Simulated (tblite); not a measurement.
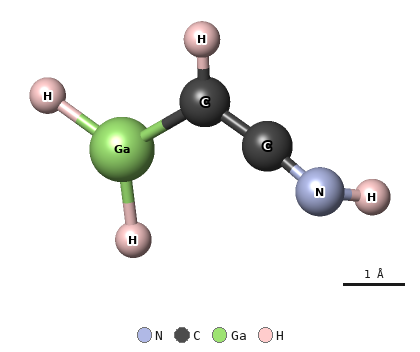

**Figure 1.** The structure as given in the input (ball-and-stick view, seen at a tilt). Sticks mark near contacts. Bond lengths as drawn: C–C 1.31 Å, C–Ga 1.93 Å, C–H 1.08 Å, C–N 1.21 Å, Ga–H 1.56 Å and H–N 1.01 Å.

# Geometry relaxation of C2H4GaN (part 1 of 3)

- system: C2H4GaN, SMILES N=C=[CH][GaH2]
- method: GFN2-xTB, R-SCC (tblite 0.8.0)

The geometry comes from this level: PBE0-D4/def2-TZVP.

### Input file (calc.py)
```python
import json
import numpy as np
from tblite.interface import Calculator
from tblite.interface import symbols_to_numbers
from scipy.optimize import minimize

symbols = list(map(str, np.loadtxt("start.xyz", skiprows=2, usecols=0, dtype=str, ndmin=1)))
numbers = np.array(symbols_to_numbers(symbols))
positions = np.loadtxt("start.xyz", skiprows=2, usecols=(1, 2, 3), ndmin=2) / 0.529177210903

tb = Calculator("GFN2-xTB", numbers, positions, charge=0, uhf=0)
tb.set("verbosity", 0)
tb.set("accuracy", 0.01)
last, frames, energies, grads = [None], [], [], []

def fun(x):
    tb.update(x.reshape(-1, 3))
    last[0] = tb.singlepoint(last[0])
    return float(last[0].get('energy')), last[0].get('gradient').ravel()

def show(x):
    e, g = fun(x)
    frames.append(x.reshape(-1, 3).tolist())
    energies.append(e)
    grads.append(g.reshape(-1, 3).tolist())
    print(f"{len(energies) - 1:4d} {e:16.9f} {np.abs(g).max():12.3e} {np.linalg.norm(g):12.3e}")

print("step      energy/Eh       max grad     grad norm")
show(positions.ravel())
opt = minimize(fun, positions.ravel(), jac=True, method="BFGS", callback=show, options={"gtol": 3e-05, "maxiter": 500})
print("converged:", opt.success, "-", opt.message)
fun(opt.x)
wfn = last[0]
final = opt.x.reshape(-1, 3)
print("final geometry (angstrom)")
for s, p in zip(symbols, final * 0.529177210903):
    print(f"{s:<2} {p[0]:12.6f} {p[1]:12.6f} {p[2]:12.6f}")
print(f"E(total): {wfn.get('energy') * 627.5095:.8f} kcal/mol")
eps = np.atleast_2d(wfn.get("orbital-energies")) * 27.211386
occ = np.atleast_2d(wfn.get("orbital-occupations"))
filled = occ.sum(axis=0) if eps.shape[0] == 1 else occ[0]
homo = np.nonzero(filled > 0.5)[0].max()
print(f"HOMO {eps[0, homo]:.4f} eV")
if homo + 1 < eps.shape[1]:
    print(f"LUMO {eps[0, homo + 1]:.4f} eV, gap {eps[0, homo + 1] - eps[0, homo]:.4f} eV")
mu = wfn.get("dipole") * 2.541746
print(f"dipole: {np.linalg.norm(mu):.4f} D, components " + " ".join(f"{c:.4f}" for c in mu))
q = wfn.get("charges")
print("Charges:", " ".join(f"{s}{i + 1}={c:+.4f}" for i, (s, c) in enumerate(zip(symbols, q))))
out = {k: np.asarray(wfn.get(k)).tolist() for k in ("energy", "gradient", "charges", "dipole", "orbital-energies", "orbital-occupations")}
out.update(symbols=symbols, positions=(positions * 0.529177210903).tolist(), final=final.tolist(), frames=frames, step_energies=energies, grads=grads, success=bool(opt.success))
json.dump(out, open("results.json", "w"))
```

### File start.xyz
```
8
start geometry
N      0.336900     2.061700    -0.854600
C      0.365600     1.114900    -0.096000
C      0.472300     0.025700     0.622800
Ga    -0.381300    -1.593600     0.007200
H     -0.411400     2.740600    -0.770200
H      1.040500     0.073900     1.545200
H     -0.231900    -2.886400     0.876300
H     -1.190600    -1.536800    -1.330700
```

Launch command:
```bash
python calc.py
```

### The program's output
```
step      energy/Eh       max grad     grad norm
   0    -10.342383343    1.880e-02    2.623e-02
   1    -10.342788368    1.019e-02    1.888e-02
   2    -10.343047342    5.441e-03    1.298e-02
   3    -10.343195263    4.038e-03    1.082e-02
   4    -10.343454833    4.206e-03    1.051e-02
   5    -10.343851738    5.356e-03    1.130e-02
   6    -10.344108659    5.187e-03    1.090e-02
   7    -10.344208845    3.662e-03    8.684e-03
   8    -10.344350580    3.204e-03    6.304e-03
   9    -10.344424516    2.653e-03    6.249e-03
  10    -10.344465628    2.245e-03    5.234e-03
  11    -10.344506161    1.803e-03    4.183e-03
  12    -10.344537894    1.777e-03    4.114e-03
  13    -10.344561026    1.400e-03    3.291e-03
  14    -10.344569496    7.281e-04    1.726e-03
  15    -10.344572316    4.496e-04    1.074e-03
  16    -10.344574259    6.679e-04    1.228e-03
  17    -10.344576822    7.473e-04    1.453e-03
  18    -10.344578963    5.223e-04    1.157e-03
  19    -10.344580133    3.364e-04    6.812e-04
  20    -10.344580814    3.439e-04    6.769e-04
  21    -10.344581741    6.392e-04    9.942e-04
  22    -10.344583171    8.506e-04    1.292e-03
  23    -10.344584907    7.997e-04    1.203e-03
  24    -10.344586009    4.627e-04    7.548e-04
  25    -10.344586709    2.779e-04    6.191e-04
  26    -10.344587485    4.150e-04    9.230e-04
  27    -10.344588796    5.427e-04    1.363e-03
  28    -10.344591030    8.361e-04    1.787e-03
  29    -10.344594631    1.046e-03    2.054e-03
  30    -10.344599139    9.411e-04    1.789e-03
  31    -10.344601358    5.531e-04    1.159e-03
  32    -10.344603053    3.192e-04    8.001e-04
  33    -10.344604139    4.570e-04    1.005e-03
  34    -10.344605804    5.125e-04    1.300e-03
  35    -10.344608108    5.214e-04    1.418e-03
  36    -10.344611013    6.722e-04    1.331e-03
  37    -10.344614196    7.560e-04    1.334e-03
  38    -10.344617517    6.080e-04    1.526e-03
  39    -10.344620792    7.267e-04    1.544e-03
  40    -10.344623486    5.124e-04    1.228e-03
  41    -10.344625508    4.563e-04    9.802e-04
  42    -10.344627353    5.527e-04    1.120e-03
  43    -10.344629523    5.367e-04    1.375e-03
  44    -10.344632056    5.673e-04    1.396e-03
  45    -10.344634525    4.725e-04    1.163e-03
  46    -10.344636721    4.560e-04    1.070e-03
  47    -10.344638897    5.914e-04    1.224e-03
  48    -10.344640997    7.111e-04    1.222e-03
  49    -10.344642425    4.728e-04    8.095e-04
  50    -10.344642969    1.327e-04    3.367e-04
  51    -10.344643109    9.195e-05    2.225e-04
  52    -10.344643189    1.270e-04    2.513e-04
  53    -10.344643320    1.873e-04    3.057e-04
  54    -10.344643536    2.253e-04    3.520e-04
  55    -10.344643842    2.066e-04    3.326e-04
  56    -10.344644017    1.143e-04    2.037e-04
  57    -10.344644077    5.628e-05    8.830e-05
  58    -10.344644091    4.771e-05    6.885e-05
  59    -10.344644098    4.139e-05    7.160e-05
  60    -10.344644112    3.487e-05    7.752e-05
  61    -10.344644134    3.857e-05    8.350e-05
  62    -10.344644169    3.956e-05    8.247e-05
  63    -10.344644194    2.829e-05    6.022e-05
converged: True - Optimization terminated successfully.
final geometry (angstrom)
N      0.300119     2.001746    -0.859049
C      0.349622     1.133524    -0.015999
C      0.513024     0.070342     0.715919
Ga    -0.364866    -1.555692     0.002752
H     -0.406368     2.716511    -0.917456
H      1.093163     0.084843     1.628789
H     -0.233616    -2.941660     0.736939
H     -1.250979    -1.509614    -1.291895
E(total): -6491.36250614 kcal/mol
HOMO -10.3449 eV
LUMO -6.6180 eV, gap 3.7269 eV
dipole: 1.6298 D, components -0.5721 1.1926 0.9522
Charges: N1=-0.2451 C2=+0.1264 C3=-0.1533 Ga4=+0.1413 H5=+0.1826 H6=+0.0978 H7=-0.0707 H8=-0.0789
```

### Trajectory as extended XYZ (Å, eV, eV/Å), 64 frames, from step=0 to step=63
```
8
Properties=species:S:1:pos:R:3:forces:R:3 step=0 energy=-281.43059
N     0.3369    2.0617   -0.8546   -0.3245  -0.0015   0.2029
C     0.3656    1.1149   -0.0960    0.0524  -0.3803   0.3317
C     0.4723    0.0257    0.6228    0.3404   0.9666  -0.0329
Ga   -0.3813   -1.5936    0.0072   -0.1822  -0.3358  -0.2346
H    -0.4114    2.7406   -0.7702    0.2107   0.0440  -0.2426
H     1.0405    0.0739    1.5452    0.0447  -0.0412   0.0311
H    -0.2319   -2.8864    0.8763   -0.0877  -0.0825  -0.0807
H    -1.1906   -1.5368   -1.3307   -0.0538  -0.1693   0.0250
8
Properties=species:S:1:pos:R:3:forces:R:3 step=1 energy=-281.44161
N     0.3336    2.0617   -0.8525   -0.1668  -0.3107   0.3130
C     0.3661    1.1110   -0.0926   -0.0445   0.5241  -0.2422
C     0.4758    0.0357    0.6225    0.2939   0.1504   0.3003
Ga   -0.3832   -1.5971    0.0048   -0.0872  -0.1681  -0.1599
H    -0.4092    2.7410   -0.7727    0.0906   0.1092  -0.1998
H     1.0410    0.0735    1.5455    0.0693  -0.0392   0.0616
H    -0.2328   -2.8872    0.8755   -0.0836  -0.0978  -0.0673
H    -1.1911   -1.5385   -1.3304   -0.0717  -0.1680  -0.0056
8
Properties=species:S:1:pos:R:3:forces:R:3 step=2 energy=-281.44866
N     0.3291    2.0578   -0.8471   -0.1231   0.2798  -0.2162
C     0.3660    1.1147   -0.0932   -0.0180  -0.0063   0.2441
C     0.4820    0.0446    0.6260    0.0988  -0.1851   0.1543
Ga   -0.3856   -1.6016    0.0011    0.0448   0.0503  -0.0459
H    -0.4066    2.7427   -0.7770    0.0275   0.1512  -0.1936
H     1.0421    0.0727    1.5465    0.1471  -0.0125   0.1630
H    -0.2345   -2.8891    0.8740   -0.0831  -0.1118  -0.0611
H    -1.1924   -1.5419   -1.3303   -0.0940  -0.1657  -0.0446
8
Properties=species:S:1:pos:R:3:forces:R:3 step=3 energy=-281.45268
N     0.3263    2.0593   -0.8475   -0.0238   0.0714  -0.1231
C     0.3657    1.1160   -0.0909   -0.0257   0.0832   0.1752
C     0.4851    0.0457    0.6288    0.0401  -0.1764   0.0602
Ga   -0.3860   -1.6026   -0.0007    0.0742   0.0920  -0.0129
H    -0.4054    2.7449   -0.7804   -0.0540   0.2076  -0.1749
H     1.0441    0.0723    1.5485    0.1666  -0.0109   0.1900
H    -0.2359   -2.8908    0.8729   -0.0820  -0.1070  -0.0635
H    -1.1939   -1.5447   -1.3308   -0.0955  -0.1600  -0.0512
8
Properties=species:S:1:pos:R:3:forces:R:3 step=4 energy=-281.45974
N     0.3218    2.0607   -0.8480    0.0530  -0.1115  -0.0173
C     0.3651    1.1194   -0.0859   -0.0345   0.1340   0.1231
C     0.4907    0.0473    0.6333   -0.0197  -0.1345  -0.0390
Ga   -0.3860   -1.6037   -0.0038    0.1137   0.1443   0.0382
H    -0.4042    2.7508   -0.7879   -0.1014   0.2163  -0.1499
H     1.0490    0.0715    1.5538    0.1601  -0.0104   0.1708
H    -0.2391   -2.8948    0.8704   -0.0790  -0.0904  -0.0708
H    -1.1971   -1.5511   -1.3319   -0.0923  -0.1478  -0.0550
8
Properties=species:S:1:pos:R:3:forces:R:3 step=5 energy=-281.47055
N     0.3133    2.0616   -0.8485    0.1028  -0.2754   0.1288
C     0.3634    1.1269   -0.0747   -0.0501   0.1601   0.0606
C     0.5016    0.0505    0.6414   -0.0813  -0.0494  -0.1320
Ga   -0.3847   -1.6044   -0.0093    0.1626   0.2076   0.1139
H    -0.4026    2.7641   -0.8041   -0.0952   0.1394  -0.1071
H     1.0598    0.0697    1.5653    0.1071  -0.0114   0.0691
H    -0.2463   -2.9034    0.8645   -0.0706  -0.0495  -0.0865
H    -1.2044   -1.5650   -1.3347   -0.0751  -0.1214  -0.0467
8
Properties=species:S:1:pos:R:3:forces:R:3 step=6 energy=-281.47754
N     0.3038    2.0609   -0.8476    0.0796  -0.2667   0.2122
C     0.3609    1.1365   -0.0603   -0.0642   0.1162   0.0279
C     0.5136    0.0542    0.6497   -0.1009   0.0396  -0.1390
Ga   -0.3813   -1.6027   -0.0142    0.1744   0.2272   0.1588
H    -0.4009    2.7801   -0.8243   -0.0142  -0.0219  -0.0578
H     1.0733    0.0675    1.5786    0.0208  -0.0124  -0.0859
H    -0.2555   -2.9138    0.8565   -0.0567   0.0052  -0.1027
H    -1.2138   -1.5827   -1.3384   -0.0388  -0.0872  -0.0135
8
Properties=species:S:1:pos:R:3:forces:R:3 step=7 energy=-281.48026
N     0.3009    2.0595   -0.8459    0.0481  -0.1555   0.1654
C     0.3594    1.1400   -0.0546   -0.0666   0.0579   0.0466
C     0.5166    0.0556    0.6514   -0.0732   0.0502  -0.0775
Ga   -0.3784   -1.5997   -0.0142    0.1394   0.1883   0.1341
H    -0.3999    2.7847   -0.8316    0.0257  -0.0837  -0.0420
H     1.0778    0.0667    1.5818   -0.0120  -0.0130  -0.1389
H    -0.2591   -2.9172    0.8528   -0.0484   0.0278  -0.1050
H    -1.2172   -1.5895   -1.3397   -0.0130  -0.0720   0.0173
8
Properties=species:S:1:pos:R:3:forces:R:3 step=8 energy=-281.48412
N     0.2983    2.0567   -0.8421    0.0058   0.0454   0.0437
C     0.3565    1.1443   -0.0466   -0.0658  -0.0300   0.0799
C     0.5187    0.0571    0.6524   -0.0127   0.0442   0.0408
Ga   -0.3725   -1.5928   -0.0117    0.0472   0.0799   0.0531
H    -0.3982    2.7879   -0.8406    0.0617  -0.1337  -0.0257
H     1.0826    0.0655    1.5827   -0.0346  -0.0144  -0.1648
H    -0.2640   -2.9204    0.8466   -0.0336   0.0568  -0.1009
H    -1.2213   -1.5984   -1.3408    0.0320  -0.0482   0.0738
8
Properties=species:S:1:pos:R:3:forces:R:3 step=9 energy=-281.48613
N     0.2979    2.0550   -0.8389    0.0020   0.1364  -0.0362
C     0.3538    1.1463   -0.0415   -0.0604  -0.0538   0.0772
C     0.5185    0.0580    0.6526    0.0168   0.0260   0.0968
Ga   -0.3680   -1.5869   -0.0087   -0.0315  -0.0156  -0.0209
H    -0.3966    2.7872   -0.8452    0.0491  -0.1143  -0.0209
H     1.0843    0.0647    1.5801   -0.0139  -0.0152  -0.1145
H    -0.2671   -2.9209    0.8417   -0.0219   0.0675  -0.0898
H    -1.2228   -1.6035   -1.3402    0.0598  -0.0311   0.1082
8
Properties=species:S:1:pos:R:3:forces:R:3 step=10 energy=-281.48725
N     0.2985    2.0547   -0.8371    0.0236   0.1154  -0.0478
C     0.3515    1.1471   -0.0387   -0.0509  -0.0289   0.0450
C     0.5180    0.0588    0.6533    0.0044   0.0071   0.0801
Ga   -0.3659   -1.5838   -0.0070   -0.0645  -0.0548  -0.0534
H    -0.3957    2.7851   -0.8473    0.0128  -0.0653  -0.0215
H     1.0849    0.0642    1.5770    0.0240  -0.0143  -0.0382
H    -0.2687   -2.9199    0.8382   -0.0146   0.0623  -0.0763
H    -1.2226   -1.6061   -1.3384    0.0651  -0.0214   0.1120
8
Properties=species:S:1:pos:R:3:forces:R:3 step=11 energy=-281.48835
N     0.2997    2.0551   -0.8355    0.0533   0.0387  -0.0233
C     0.3486    1.1481   -0.0357   -0.0319   0.0143  -0.0056
C     0.5176    0.0598    0.6549   -0.0325  -0.0118   0.0237
Ga   -0.3649   -1.5817   -0.0063   -0.0711  -0.0609  -0.0599
H    -0.3948    2.7827   -0.8499   -0.0343  -0.0022  -0.0226
H     1.0860    0.0634    1.5739    0.0675  -0.0120   0.0508
H    -0.2706   -2.9182    0.8335   -0.0068   0.0453  -0.0558
H    -1.2215   -1.6092   -1.3350    0.0558  -0.0114   0.0927
8
Properties=species:S:1:pos:R:3:forces:R:3 step=12 energy=-281.48922
N     0.3010    2.0559   -0.8344    0.0628  -0.0301   0.0123
C     0.3457    1.1493   -0.0329   -0.0082   0.0385  -0.0426
C     0.5172    0.0608    0.6568   -0.0606  -0.0184  -0.0218
Ga   -0.3651   -1.5809   -0.0068   -0.0512  -0.0367  -0.0386
H    -0.3945    2.7811   -0.8528   -0.0591   0.0354  -0.0220
H     1.0883    0.0625    1.5725    0.0817  -0.0090   0.0914
H    -0.2725   -2.9165    0.8287   -0.0001   0.0234  -0.0346
H    -1.2201   -1.6123   -1.3311    0.0348  -0.0031   0.0560
8
Properties=species:S:1:pos:R:3:forces:R:3 step=13 energy=-281.48985
N     0.3024    2.0568   -0.8336    0.0430  -0.0542   0.0346
C     0.3433    1.1507   -0.0308    0.0159   0.0303  -0.0520
C     0.5165    0.0615    0.6585   -0.0607  -0.0117  -0.0288
Ga   -0.3660   -1.5809   -0.0080   -0.0191  -0.0017  -0.0033
H    -0.3948    2.7805   -0.8560   -0.0521   0.0381  -0.0191
H     1.0914    0.0616    1.5728    0.0593  -0.0058   0.0720
H    -0.2741   -2.9150    0.8243    0.0054   0.0015  -0.0151
H    -1.2186   -1.6152   -1.3272    0.0085   0.0035   0.0118
8
Properties=species:S:1:pos:R:3:forces:R:3 step=14 energy=-281.49008
N     0.3031    2.0571   -0.8333    0.0136  -0.0256   0.0266
C     0.3427    1.1512   -0.0303    0.0246   0.0029  -0.0332
C     0.5157    0.0616    0.6591   -0.0374  -0.0003  -0.0015
Ga   -0.3667   -1.5811   -0.0086   -0.0027   0.0134   0.0150
H    -0.3953    2.7807   -0.8575   -0.0264   0.0154  -0.0158
H     1.0933    0.0612    1.5738    0.0256  -0.0042   0.0256
H    -0.2747   -2.9145    0.8225    0.0070  -0.0071  -0.0079
H    -1.2180   -1.6163   -1.3257   -0.0042   0.0056  -0.0088
8
Properties=species:S:1:pos:R:3:forces:R:3 step=15 energy=-281.49015
N     0.3034    2.0572   -0.8331   -0.0039   0.0042   0.0113
C     0.3430    1.1511   -0.0307    0.0231  -0.0145  -0.0144
C     0.5150    0.0615    0.6593   -0.0175   0.0066   0.0217
Ga   -0.3670   -1.5811   -0.0086   -0.0007   0.0130   0.0167
H    -0.3958    2.7809   -0.8579   -0.0077  -0.0031  -0.0132
H     1.0940    0.0611    1.5744    0.0060  -0.0036  -0.0035
H    -0.2746   -2.9145    0.8221    0.0069  -0.0081  -0.0071
H    -1.2179   -1.6163   -1.3255   -0.0062   0.0056  -0.0115
8
Properties=species:S:1:pos:R:3:forces:R:3 step=16 energy=-281.49021
N     0.3036    2.0573   -0.8329   -0.0129   0.0222  -0.0018
C     0.3436    1.1507   -0.0313    0.0184  -0.0209  -0.0007
C     0.5142    0.0615    0.6596   -0.0039   0.0101   0.0343
Ga   -0.3672   -1.5809   -0.0083   -0.0027   0.0087   0.0131
H    -0.3962    2.7809   -0.8582    0.0040  -0.0148  -0.0104
H     1.0944    0.0610    1.5747   -0.0041  -0.0030  -0.0179
H    -0.2744   -2.9146    0.8219    0.0065  -0.0079  -0.0070
H    -1.2179   -1.6160   -1.3256   -0.0054   0.0057  -0.0096
8
Properties=species:S:1:pos:R:3:forces:R:3 step=17 energy=-281.49027
N     0.3038    2.0575   -0.8324   -0.0171   0.0312  -0.0158
C     0.3445    1.1502   -0.0320    0.0097  -0.0187   0.0129
C     0.5131    0.0617    0.6605    0.0079   0.0120   0.0384
Ga   -0.3675   -1.5804   -0.0077   -0.0063   0.0025   0.0061
H    -0.3968    2.7807   -0.8589    0.0133  -0.0237  -0.0055
H     1.0951    0.0608    1.5748   -0.0102  -0.0017  -0.0243
H    -0.2741   -2.9147    0.8213    0.0062  -0.0080  -0.0061
H    -1.2179   -1.6158   -1.3257   -0.0034   0.0063  -0.0057
```

Timing: the tblite run behind this (8 atoms in its input) needed 2.3 s of wall time on one thread of Intel Xeon at 2.5 GHz (Skylake/Cascade Lake). The host was shared, so the time is rough.
